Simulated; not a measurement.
# CdO: how the settings move a single-point run

Question: which choices in the input matter for CdO? The cell is built on a prototype (CsCl type) and needn't be the phase found in nature.

Method: reference: DFT, r2SCAN, plane waves, PAW.

6 further runs of the same task are left out: 1 for a known fault of the program, 5 that didn't finish.

## Step 1: The starting structure

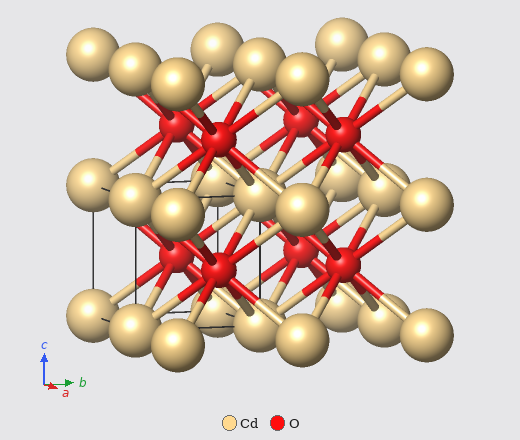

The starting structure, seen slightly off an axis (cadmium orange, oxygen red). 2×2×2 cells are drawn. Atoms on the faces are drawn again on the opposite ones.

As a file:

```
Cd O
1.0
     2.88857    0.00000    0.00000
     0.00000    2.88857    0.00000
     0.00000    0.00000    2.88857
Cd O
1 1
Direct
  0.00000 0.00000 0.00000
  0.50000 0.50000 0.50000
```

## Step 2: Reference

input.yaml

```yaml
crystal:
  lattice:
    - [2.8885738821, 0.0, 0.0]
    - [0.0, 2.8885738821, 0.0]
    - [0.0, 0.0, 2.8885738821]
  atoms:
    - { symbol: Cd, position: [0.0, 0.0, 0.0] }
    - { symbol: O, position: [0.5, 0.5, 0.5] }
kpoints:
  mp_grid: { grid: [6, 6, 6] }
hamiltonian:
  xc: r2scan
scf:
  occupations: { method: fermi_dirac, width: 0.02 }
  n_extra_bands: 4
output:
  forces: true
  stress: true
  eigenvalues: true
  write_density: true
  write_potential: true
  elf: true
  volumetric_format: npy
```

Command:

```
> dft run input.yaml --threads 4 --pin off --max-ram 3686MiB --backend cpu --events-out ev --progress --plain --runs-dir out
```

What it wrote (excerpt; [...] marks lines left out):

```text
Warning: RAYON_NUM_THREADS=4 ignored (pool sized by the plan → 4); use --threads N
scf.n_extra_bands = 4 over 13 filled bands (N_el = 26.0): the run solves 17 bands
[...]
Pseudopotentials: kind: paw
Pseudopotential: Cd, paw, valence charge 20, recommended cutoff 500 eV (meta_gga), Cd.paw
Pseudopotential: O, paw, valence charge 6, recommended cutoff 500 eV (meta_gga), O.paw
Functional definition: r2SCAN
[...]
Crystal: 2 atoms, lattice volume = 24.102 Å³
Basis set: ecut = 500 eV, 619 PW (Γ), exchange–correlation on 96×96×96 points (64 copies of the dense FFT grid, shifted against one another)
Bands: 17, of which v1, the nominal top of the filled ones, is band 13 counted from 1 (12 counted from 0)
Symmetry: 48 space group operations
Space group: Pm-3m (ITA 221), of the structure as read, at distance tolerance 2.9e-5 Å
k-points: 20 of 216
[...]
SCF iter   1: F=—  HF=-8835.808893 eV  |F-HF|=—  |Δ(HF+E_count)|=         —  Δρ=1.43e-2  dr2=4.76e-2  dr2_τ=5.32e-2  ethr=1.77e-3  ⟨swp⟩=5.0  Hψ=1556  notcnv=0
[...]
SCF iter   7: F=-8835.827798 eV  HF=-8835.827798 eV  |F-HF|=5.55e-10  |Δ(HF+E_count)|=   1.17e-9  Δρ=4.06e-6  dr2=2.37e-9  dr2_τ=4.81e-10  ethr=3.85e-10  ⟨swp⟩=7.9  Hψ=2030  notcnv=0
[...]
SCF converged after 7 iterations
Free energy (F): -8835.827798 eV
[...]
E sigma→0 (E₀):  -8835.827538 eV
Entropy (-TS):   -0.000521 eV (-0.261 meV/atom)
Fermi energy:    14.001354 eV
[...]
--- Forces (eV/Å), atoms counted from 1 ---
  atom   1  Cd    -0.00000000    -0.00000000    -0.00000000
  atom   2  O      0.00000000    -0.00000000    -0.00000000
[...]
--- Stress (GPa, compression-positive) ---
        0.045927      -0.000000       0.000000
        0.000000       0.045927       0.000000
        0.000000       0.000000       0.045927
  P = ⅓ Tr σ = 0.0459 GPa (0.459 kbar)
--- Band table (eV; the first three rows and the last of 20) ---
  k-point 0: bands = ["-90.0898", "-50.2464", "-50.2464", "-50.2464", "-4.4088", "5.3401", "5.3401", "7.0056", "7.0056", "7.0056", "12.8193", "12.8193", "12.8193", "13.0305", "29.1839", "29.1839", "31.3369"]
[...]
```

Wall time 7.9 s (4 threads of an x86-64 CPU, shared host); peak memory 0.38 GiB.

## Step 3: Changing settings: occupations.width 0.2

input.yaml, as its differences from that of step 2:

```diff
@@ -13,3 +13,3 @@
 scf:
-  occupations: { method: fermi_dirac, width: 0.02 }
+  occupations: { method: fermi_dirac, width: 0.2 }
   n_extra_bands: 4
@@ -19,5 +19 @@
   eigenvalues: true
-  write_density: true
-  write_potential: true
-  elf: true
-  volumetric_format: npy
```

Command:

```
> dft run input.yaml --threads 4 --pin off --max-ram 3686MiB --backend cpu --events-out ev --progress --plain --runs-dir out
```

What it wrote (excerpt; [...] marks lines left out):

```text
Warning: RAYON_NUM_THREADS=4 ignored (pool sized by the plan → 4); use --threads N
scf.n_extra_bands = 4 over 13 filled bands (N_el = 26.0): the run solves 17 bands
[...]
[... 4 set-up lines as earlier in the session ...]
[...]
Crystal: 2 atoms, lattice volume = 24.102 Å³
Basis set: ecut = 500 eV, 619 PW (Γ), exchange–correlation on 96×96×96 points (64 copies of the dense FFT grid, shifted against one another)
Bands: 17, of which v1, the nominal top of the filled ones, is band 13 counted from 1 (12 counted from 0)
[... 2 set-up lines as earlier in the session ...]
k-points: 20 of 216
[...]
SCF iter   1: F=—  HF=-8835.817628 eV  |F-HF|=—  |Δ(HF+E_count)|=         —  Δρ=1.42e-2  dr2=4.65e-2  dr2_τ=5.29e-2  ethr=1.77e-3  ⟨swp⟩=4.2  Hψ=1410  notcnv=0
[...]
SCF iter   7: F=-8835.836780 eV  HF=-8835.836780 eV  |F-HF|=7.57e-10  |Δ(HF+E_count)|=   1.92e-8  Δρ=3.91e-6  dr2=1.97e-9  dr2_τ=4.80e-10  ethr=3.85e-10  ⟨swp⟩=5.0  Hψ=1393  notcnv=0
[...]
SCF converged after 7 iterations
Free energy (F): -8835.836780 eV
[...]
E sigma→0 (E₀):  -8835.827960 eV
Entropy (-TS):   -0.017641 eV (-8.821 meV/atom)
Fermi energy:    14.603331 eV
[...]
--- Forces (eV/Å), atoms counted from 1 ---
  atom   1  Cd    -0.00000000    -0.00000000    -0.00000000
  atom   2  O      0.00000000     0.00000000     0.00000000
[...]
--- Stress (GPa, compression-positive) ---
        0.184966      -0.000000       0.000000
        0.000000       0.184966       0.000000
        0.000000       0.000000       0.184966
  P = ⅓ Tr σ = 0.1850 GPa (1.850 kbar)
--- Band table (eV; the first three rows and the last of 20) ---
  k-point 0: bands = ["-90.0880", "-50.2445", "-50.2445", "-50.2445", "-4.4126", "5.3418", "5.3418", "7.0073", "7.0073", "7.0073", "12.8156", "12.8156", "12.8156", "13.0295", "29.1835", "29.1835", "31.3361"]
[...]
```

Run time: 8.4 s. Hardware: 4 threads of an x86-64 CPU, shared host; peak memory 0.37 GiB.

Changing the smearing hardly moves the energy: -0.2 meV/atom.

## Step 4: Changed: ecutwfc 300

input.yaml, as its differences from that of step 2:

```diff
@@ -19,5 +19,3 @@
   eigenvalues: true
-  write_density: true
-  write_potential: true
-  elf: true
-  volumetric_format: npy
+basis:
+  ecutwfc: 300
```

Command:

```
> dft run input.yaml --threads 4 --pin off --max-ram 3686MiB --backend cpu --events-out ev --progress --plain --runs-dir out
```

What it wrote (excerpt; [...] marks lines left out):

```text
Warning: basis.ecutwfc = 300 eV is below the records' recommended 500 eV, and the density's cutoff is lower with it unless basis.ecutrho_ratio is high enough to keep the records' density cutoff: compare with a run at a higher cutoff
Warning: RAYON_NUM_THREADS=4 ignored (pool sized by the plan → 4); use --threads N
scf.n_extra_bands = 4 over 13 filled bands (N_el = 26.0): the run solves 17 bands
[...]
[... 4 set-up lines as earlier in the session ...]
[...]
Crystal: 2 atoms, lattice volume = 24.102 Å³
Basis set: ecut = 300 eV, 257 PW (Γ), exchange–correlation on 72×72×72 points (64 copies of the dense FFT grid, shifted against one another)
Bands: 17, of which v1, the nominal top of the filled ones, is band 13 counted from 1 (12 counted from 0)
[... 2 set-up lines as earlier in the session ...]
k-points: 20 of 216
[...]
SCF iter   1: F=—  HF=-8835.285179 eV  |F-HF|=—  |Δ(HF+E_count)|=         —  Δρ=1.95e-2  dr2=3.37e-2  dr2_τ=5.51e-2  ethr=1.77e-3  ⟨swp⟩=4.4  Hψ=1477  notcnv=0
[...]
SCF iter   7: F=-8835.315302 eV  HF=-8835.315302 eV  |F-HF|=2.45e-8  |Δ(HF+E_count)|=   2.50e-7  Δρ=1.27e-5  dr2=3.46e-8  dr2_τ=1.87e-9  ethr=3.85e-10  ⟨swp⟩=2.8  Hψ=1093  notcnv=0
[...]
SCF converged after 7 iterations
Free energy (F): -8835.315302 eV
[...]
E sigma→0 (E₀):  -8835.315041 eV
Entropy (-TS):   -0.000523 eV (-0.261 meV/atom)
Fermi energy:    13.994125 eV
[...]
--- Forces (eV/Å), atoms counted from 1 ---
  atom   1  Cd    -0.00000000     0.00000000     0.00000000
  atom   2  O      0.00000000    -0.00000000    -0.00000000
[...]
--- Stress (GPa, compression-positive) ---
        0.622934       0.000000       0.000000
        0.000000       0.622934      -0.000000
        0.000000      -0.000000       0.622934
  P = ⅓ Tr σ = 0.6229 GPa (6.229 kbar)
--- Band table (eV; the first three rows and the last of 20) ---
  k-point 0: bands = ["-90.1644", "-50.3109", "-50.3109", "-50.3109", "-4.4908", "5.3242", "5.3242", "6.9827", "6.9827", "6.9827", "12.8516", "12.8516", "12.8516", "13.0047", "29.2130", "29.2130", "31.4768"]
[...]
```

Run time: 5.6 s. Hardware: 4 threads of an x86-64 CPU, shared host; peak memory 0.32 GiB.

Changing the cutoff moves the energy by +256.2 meV/atom, and the pressure goes from 0.0 to 0.6 GPa. The lower cutoff gives the higher energy: the smaller basis describes the state less well. The log warns that the cutoff is under what these potentials recommend, so the shift is basis error.

## Step 5: Changed: dispersion rvv10

input.yaml, as its differences from that of step 2:

```diff
@@ -12,2 +12,3 @@
   xc: r2scan
+  dispersion: rvv10
 scf:
@@ -19,5 +20 @@
   eigenvalues: true
-  write_density: true
-  write_potential: true
-  elf: true
-  volumetric_format: npy
```

Command:

```
> dft run input.yaml --threads 4 --pin off --max-ram 3686MiB --backend cpu --events-out ev --progress --plain --runs-dir out
```

What it wrote (excerpt; [...] marks lines left out):

```text
Warning: RAYON_NUM_THREADS=4 ignored (pool sized by the plan → 4); use --threads N
scf.n_extra_bands = 4 over 13 filled bands (N_el = 26.0): the run solves 17 bands
[...]
[... 3 set-up lines as earlier in the session ...]
Functional definition: r2SCAN+rVV10
[...]
Crystal: 2 atoms, lattice volume = 24.102 Å³
Basis set: ecut = 500 eV, 619 PW (Γ), exchange–correlation on 96×96×96 points (64 copies of the dense FFT grid, shifted against one another)
Bands: 17, of which v1, the nominal top of the filled ones, is band 13 counted from 1 (12 counted from 0)
[... 2 set-up lines as earlier in the session ...]
k-points: 20 of 216
[...]
rVV10 density: all electrons in the spheres
[...]
SCF iter   7: F=-8833.802249 eV  HF=-8833.802249 eV  |F-HF|=1.15e-10  |Δ(HF+E_count)|=   5.31e-8  Δρ=5.33e-6  dr2=3.67e-9  dr2_τ=7.92e-10  ethr=3.85e-10  ⟨swp⟩=5.0  Hψ=1436  notcnv=0
[...]
SCF converged after 7 iterations
Free energy (F): -8833.802249 eV
[...]
E sigma→0 (E₀):  -8833.801989 eV
Entropy (-TS):   -0.000521 eV (-0.260 meV/atom)
Fermi energy:    13.981916 eV
[...]
--- Forces (eV/Å), atoms counted from 1 ---
  atom   1  Cd    -0.00000000    -0.00000000     0.00000000
  atom   2  O      0.00000000    -0.00000000     0.00000000
[...]
--- Stress (GPa, compression-positive) ---
       -1.963754      -0.000000       0.000000
       -0.000000      -1.963754       0.000000
        0.000000       0.000000      -1.963754
  P = ⅓ Tr σ = -1.9638 GPa (-19.638 kbar)
--- Band table (eV; the first three rows and the last of 20) ---
  k-point 0: bands = ["-90.0836", "-50.2393", "-50.2393", "-50.2393", "-4.4345", "5.3385", "5.3385", "7.0112", "7.0112", "7.0112", "12.7940", "12.7940", "12.7940", "12.9857", "29.1239", "29.1239", "31.2924"]
[...]
```

It took 9.6 s on 4 threads of an x86-64 CPU, shared host; peak memory 0.38 GiB.

Changing the dispersion term moves the energy by +1.01 eV/atom, and the pressure goes from 0.0 to -2.0 GPa.

## Step 6: Variant: xc_grid 3

input.yaml, as its differences from that of step 2:

```diff
@@ -19,5 +19,3 @@
   eigenvalues: true
-  write_density: true
-  write_potential: true
-  elf: true
-  volumetric_format: npy
+basis:
+  xc_grid: 3
```

Command:

```
> dft run input.yaml --threads 4 --pin off --max-ram 3686MiB --backend cpu --events-out ev --progress --plain --runs-dir out
```

What it wrote (excerpt; [...] marks lines left out):

```text
Warning: RAYON_NUM_THREADS=4 ignored (pool sized by the plan → 4); use --threads N
scf.n_extra_bands = 4 over 13 filled bands (N_el = 26.0): the run solves 17 bands
[...]
[... 4 set-up lines as earlier in the session ...]
[...]
Crystal: 2 atoms, lattice volume = 24.102 Å³
Basis set: ecut = 500 eV, 619 PW (Γ), exchange–correlation on 72×72×72 points (27 copies of the dense FFT grid, shifted against one another)
Bands: 17, of which v1, the nominal top of the filled ones, is band 13 counted from 1 (12 counted from 0)
[... 2 set-up lines as earlier in the session ...]
k-points: 20 of 216
[...]
SCF iter   1: F=—  HF=-8835.808895 eV  |F-HF|=—  |Δ(HF+E_count)|=         —  Δρ=1.43e-2  dr2=4.76e-2  dr2_τ=5.32e-2  ethr=1.77e-3  ⟨swp⟩=5.0  Hψ=1556  notcnv=0
[...]
SCF iter   7: F=-8835.827802 eV  HF=-8835.827802 eV  |F-HF|=5.57e-10  |Δ(HF+E_count)|=   1.32e-9  Δρ=4.06e-6  dr2=2.37e-9  dr2_τ=4.81e-10  ethr=3.85e-10  ⟨swp⟩=5.0  Hψ=1386  notcnv=0
[...]
SCF converged after 7 iterations
Free energy (F): -8835.827802 eV
[...]
E sigma→0 (E₀):  -8835.827542 eV
Entropy (-TS):   -0.000521 eV (-0.261 meV/atom)
Fermi energy:    14.001355 eV
[...]
--- Forces (eV/Å), atoms counted from 1 ---
  atom   1  Cd    -0.00000000     0.00000000    -0.00000000
  atom   2  O      0.00000000     0.00000000     0.00000000
[...]
--- Stress (GPa, compression-positive) ---
        0.046257       0.000000       0.000000
        0.000000       0.046257       0.000000
        0.000000       0.000000       0.046257
  P = ⅓ Tr σ = 0.0463 GPa (0.463 kbar)
--- Band table (eV; the first three rows and the last of 20) ---
  k-point 0: bands = ["-90.0898", "-50.2464", "-50.2464", "-50.2464", "-4.4088", "5.3401", "5.3401", "7.0056", "7.0056", "7.0056", "12.8193", "12.8193", "12.8193", "13.0305", "29.1839", "29.1839", "31.3369"]
[...]
```

It took 5.3 s on 4 threads of an x86-64 CPU, shared host; peak memory 0.34 GiB.

Changing the numerical grids hardly moves the energy: 0.0 meV/atom.

## Step 7: Variant: preconditioner kerker

input.yaml, as its differences from that of step 2:

```diff
@@ -15,2 +15,3 @@
   n_extra_bands: 4
+  mixing: { preconditioner: kerker }
 output:
@@ -19,5 +20 @@
   eigenvalues: true
-  write_density: true
-  write_potential: true
-  elf: true
-  volumetric_format: npy
```

Command:

```
> dft run input.yaml --threads 4 --pin off --max-ram 3686MiB --backend cpu --events-out ev --progress --plain --runs-dir out
```

What it wrote (excerpt; [...] marks lines left out):

```text
Warning: RAYON_NUM_THREADS=4 ignored (pool sized by the plan → 4); use --threads N
scf.n_extra_bands = 4 over 13 filled bands (N_el = 26.0): the run solves 17 bands
[...]
[... 4 set-up lines as earlier in the session ...]
[...]
Crystal: 2 atoms, lattice volume = 24.102 Å³
Basis set: ecut = 500 eV, 619 PW (Γ), exchange–correlation on 96×96×96 points (64 copies of the dense FFT grid, shifted against one another)
Bands: 17, of which v1, the nominal top of the filled ones, is band 13 counted from 1 (12 counted from 0)
[... 2 set-up lines as earlier in the session ...]
k-points: 20 of 216
[...]
SCF iter   1: F=—  HF=-8835.808893 eV  |F-HF|=—  |Δ(HF+E_count)|=         —  Δρ=1.43e-2  dr2=4.76e-2  dr2_τ=5.32e-2  ethr=1.77e-3  ⟨swp⟩=5.0  Hψ=1556  notcnv=0
[...]
SCF iter   7: F=-8835.827798 eV  HF=-8835.827798 eV  |F-HF|=5.62e-9  |Δ(HF+E_count)|=   6.61e-8  Δρ=7.82e-6  dr2=1.12e-8  dr2_τ=1.60e-9  ethr=3.85e-10  ⟨swp⟩=4.8  Hψ=1328  notcnv=0
[...]
SCF converged after 7 iterations
Free energy (F): -8835.827798 eV
[...]
E sigma→0 (E₀):  -8835.827538 eV
Entropy (-TS):   -0.000521 eV (-0.261 meV/atom)
Fermi energy:    14.001324 eV
[...]
--- Forces (eV/Å), atoms counted from 1 ---
  atom   1  Cd    -0.00000000     0.00000000    -0.00000000
  atom   2  O      0.00000000    -0.00000000     0.00000000
[...]
--- Stress (GPa, compression-positive) ---
        0.045007       0.000000       0.000000
        0.000000       0.045007       0.000000
        0.000000       0.000000       0.045007
  P = ⅓ Tr σ = 0.0450 GPa (0.450 kbar)
--- Band table (eV; the first three rows and the last of 20) ---
  k-point 0: bands = ["-90.0895", "-50.2462", "-50.2462", "-50.2462", "-4.4088", "5.3402", "5.3402", "7.0057", "7.0057", "7.0057", "12.8193", "12.8193", "12.8193", "13.0305", "29.1839", "29.1839", "31.3369"]
[...]
```

Wall time 6.5 s (4 threads of an x86-64 CPU, shared host); peak memory 0.37 GiB.

Energy and cycle count are those of the reference, so the change (mixing) left the result and the number of cycles as they were.

## Step 8: Changing settings: occupations.method gaussian, occupations.width 0.2

input.yaml, as its differences from that of step 2:

```diff
@@ -13,3 +13,3 @@
 scf:
-  occupations: { method: fermi_dirac, width: 0.02 }
+  occupations: { method: gaussian, width: 0.2 }
   n_extra_bands: 4
@@ -19,5 +19 @@
   eigenvalues: true
-  write_density: true
-  write_potential: true
-  elf: true
-  volumetric_format: npy
```

Command:

```
> dft run input.yaml --threads 4 --pin off --max-ram 3686MiB --backend cpu --events-out ev --progress --plain --runs-dir out
```

What it wrote (excerpt; [...] marks lines left out):

```text
Warning: RAYON_NUM_THREADS=4 ignored (pool sized by the plan → 4); use --threads N
scf.n_extra_bands = 4 over 13 filled bands (N_el = 26.0): the run solves 17 bands
[...]
[... 4 set-up lines as earlier in the session ...]
[...]
Crystal: 2 atoms, lattice volume = 24.102 Å³
Basis set: ecut = 500 eV, 619 PW (Γ), exchange–correlation on 96×96×96 points (64 copies of the dense FFT grid, shifted against one another)
Bands: 17, of which v1, the nominal top of the filled ones, is band 13 counted from 1 (12 counted from 0)
[... 2 set-up lines as earlier in the session ...]
k-points: 20 of 216
[...]
SCF iter   1: F=—  HF=-8835.810591 eV  |F-HF|=—  |Δ(HF+E_count)|=         —  Δρ=1.43e-2  dr2=4.76e-2  dr2_τ=5.32e-2  ethr=1.77e-3  ⟨swp⟩=4.2  Hψ=1410  notcnv=0
[...]
SCF iter   7: F=-8835.829502 eV  HF=-8835.829502 eV  |F-HF|=5.62e-10  |Δ(HF+E_count)|=   2.04e-9  Δρ=4.04e-6  dr2=2.33e-9  dr2_τ=4.81e-10  ethr=3.85e-10  ⟨swp⟩=5.0  Hψ=1384  notcnv=0
[...]
SCF converged after 7 iterations
Free energy (F): -8835.829502 eV
[...]
E sigma→0 (E₀):  -8835.828203 eV
Entropy (-TS):   -0.002596 eV (-1.298 meV/atom)
Fermi energy:    14.144891 eV
[...]
--- Forces (eV/Å), atoms counted from 1 ---
  atom   1  Cd    -0.00000000     0.00000000     0.00000000
  atom   2  O      0.00000000    -0.00000000    -0.00000000
[...]
--- Stress (GPa, compression-positive) ---
        0.054895       0.000000       0.000000
        0.000000       0.054895       0.000000
        0.000000       0.000000       0.054895
  P = ⅓ Tr σ = 0.0549 GPa (0.549 kbar)
--- Band table (eV; the first three rows and the last of 20) ---
  k-point 0: bands = ["-90.0895", "-50.2461", "-50.2461", "-50.2461", "-4.4089", "5.3403", "5.3403", "7.0058", "7.0058", "7.0058", "12.8193", "12.8193", "12.8193", "13.0305", "29.1839", "29.1839", "31.3369"]
[...]
```

Run time: 5.8 s. Hardware: 4 threads of an x86-64 CPU, shared host; peak memory 0.37 GiB.

Changing the smearing leaves the energy as it was (-0.3 meV/atom).

## Step 9: Side by side

| run | ending | energy change | pressure (GPa) | gap (eV) | force (eV/Å) | cycles | time |
| --- | --- | --- | --- | --- | --- | --- | --- |
| reference | converged | 0 | 0.0 | 0.00 | 0.00 | 7 | 7.9 s |
| 1: occupations.width 0.2 | converged | -0.2 meV/atom (σ→0) | 0.2 | 0.00 | 0.00 | 7 | 8.4 s |
| 2: ecutwfc 300 | converged | +256.2 meV/atom | 0.6 | 0.00 | 0.00 | 7 | 5.6 s |
| 3: dispersion rvv10 | converged | +1.01 eV/atom (offset of the dispersion model) | -2.0 | 0.00 | 0.00 | 7 | 9.6 s |
| 4: xc_grid 3 | converged | 0.0 meV/atom | 0.0 | 0.00 | 0.00 | 7 | 5.3 s |
| 5: preconditioner kerker | converged | 0.0 meV/atom | 0.0 | 0.00 | 0.00 | 7 | 6.5 s |
| 6: occupations.method gaussian, occupations.width 0.2 | converged | -0.3 meV/atom (σ→0) | 0.1 | 0.00 | 0.00 | 7 | 5.8 s |

Times don't compare one to one where runs were asked for different outputs or read a saved state (see the inputs); cycles may leave out searches for a lower state.

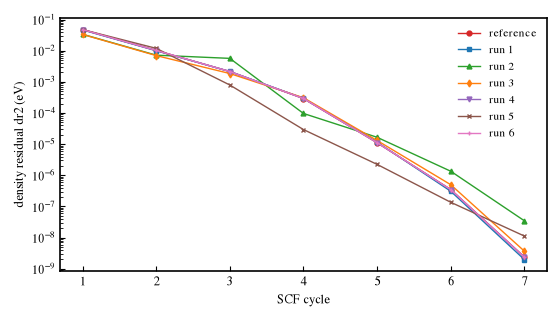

Residual by cycle in the longest SCF loop of each run; runs are numbered as in the table.

What this shows: Semilocal functionals close small gaps, so the missing gap need not be the real solid's. Run 2 ran under the cutoff that the potentials recommend, as the log warns, so basis error is mixed into its values, and swamps them where the cutoff is far short.
